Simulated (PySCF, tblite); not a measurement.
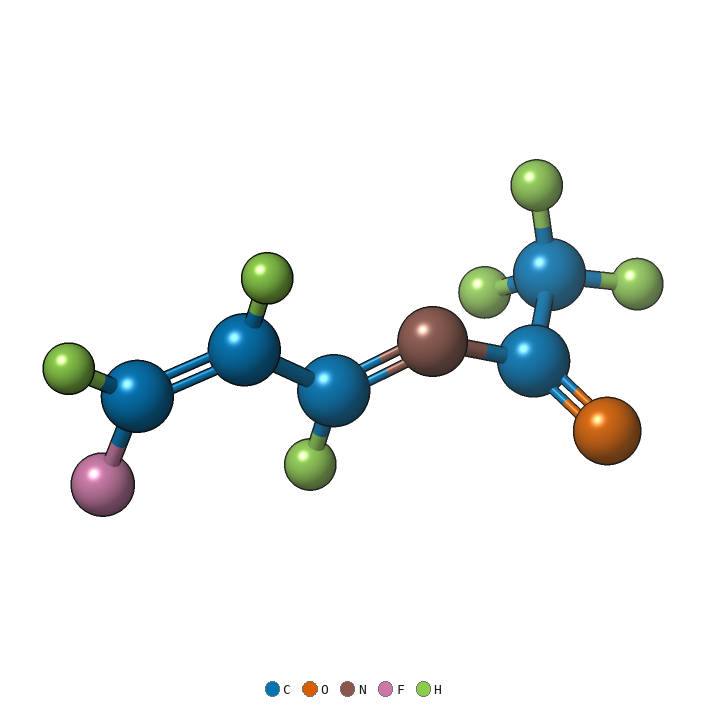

A ball-and-stick model of a molecule. Multiple sticks mark multiple bonds (one Kekulé form).

The computed structure is the end point of a GFN2-xTB optimisation. A GFN2-xTB frequency run at this geometry shows a minimum.

What is the molecular formula?

C₅H₆FNO, 14 atoms: 5 carbon, 6 hydrogen, 1 fluorine, 1 nitrogen and 1 oxygen.

What is the point group of this geometry?

C1.

Give a SMILES string for it.

CC(=O)/N=C/C=C\F

Does it have rings?

It has no ring.

The parts below concern this one geometry. Atoms keep their numbers from picture to picture.

**Geometry**

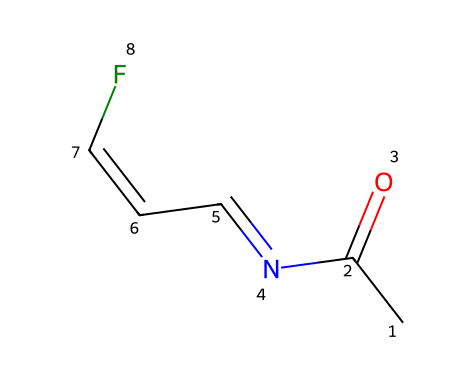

Skeletal drawing with numbered atoms; wedges and dashes mark any stereocentres. The configuration is that of a computed structure (GFN2-xTB).

What are the Cahn–Ingold–Prelog descriptors?

N4=C5: E; C6=C7: Z.

**Quadrupole coupling**

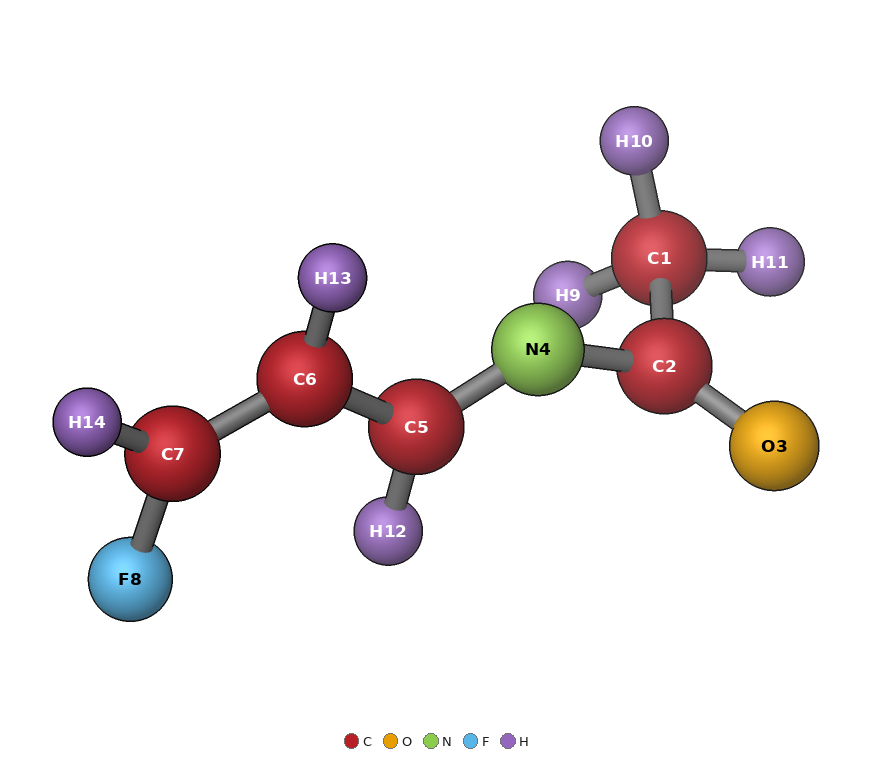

A GFN2-xTB frequency run at this geometry shows a minimum. Electric field gradients from the ground-state density, PBE0/pcSseg-1 (PySCF 2.14.0), non-relativistic apart from any core potentials.

Give the largest field-gradient component, the quadrupole coupling constant and the asymmetry for 17O at O3 (Q = −25.6 mb), 14N at N4 (Q = 20.44 mb), 2H at H9 (Q = 2.86 mb), 2H at H10 (Q = 2.86 mb), 2H at H11 (Q = 2.86 mb), 2H at H12 (Q = 2.86 mb).

```
atom  V_zz (a.u.)  e²qQ/h (MHz)     η
  O3       −1.820         10.95  0.22
  N4       −0.920         −4.42  0.31
  H9        0.314         0.211  0.04
 H10        0.314         0.211  0.03
 H11        0.314         0.211  0.01
 H12        0.292         0.196  0.06
```

**Electronic properties**

A GFN2-xTB frequency run at this geometry shows a minimum. Level of theory: PBE0/pcSseg-1, gas phase (PySCF 2.14.0).

Estimate the dipole moment.

4.26 D.

Give the LUMO energy (Kohn–Sham orbital) at this level.

−1.86 eV.

Give the HOMO energy (Kohn–Sham orbital) at this level.

−7.24 eV.

**NMR shielding**

The questions are on isotropic NMR shieldings of the C atoms. A GFN2-xTB frequency run at this geometry shows a minimum. Level of theory: GIAO PBE0/pcSseg-1 NMR shielding, non-relativistic, gas phase (PySCF 2.14.0).

Give the isotropic NMR shieldings of the C atoms atom by atom.

```csv
atom,σ (ppm)
C1,159.8
C2,7.5
C5,39.8
C6,66.3
C7,16.8
```

Wall time with 14 atoms in the input: PBE0/pcSseg-1 NMR shielding in PySCF, 25 s, on one thread of Arm Neoverse V1. Time covers all that its run computed. The hosts were shared with other jobs, which can slow a run.
